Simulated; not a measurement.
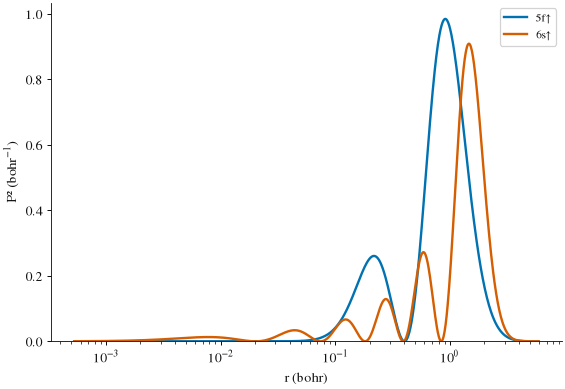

The Am²⁺ ion; electrons: [Rn] 5f7 (high spin). The calculation used the in-house radial solver at this level: non-relativistic Kohn-Sham, LDA (Slater exchange, Perdew-Wang correlation), spin-polarised, spherical densities, point nucleus.

The plot shows the radial probability densities P² of 5f up and 6s up.

What does the plot show?

Answer. 5f up: outer maximum at 0.913 bohr, ⟨r⟩ = 1.18 bohr, 1 node, eigenvalue −23.2 eV; 6s up: outer maximum at 1.47 bohr, ⟨r⟩ = 1.61 bohr, 5 nodes, eigenvalue −49.4 eV.

Cost: the run behind this took 0.34 s on one thread (processor not recorded).
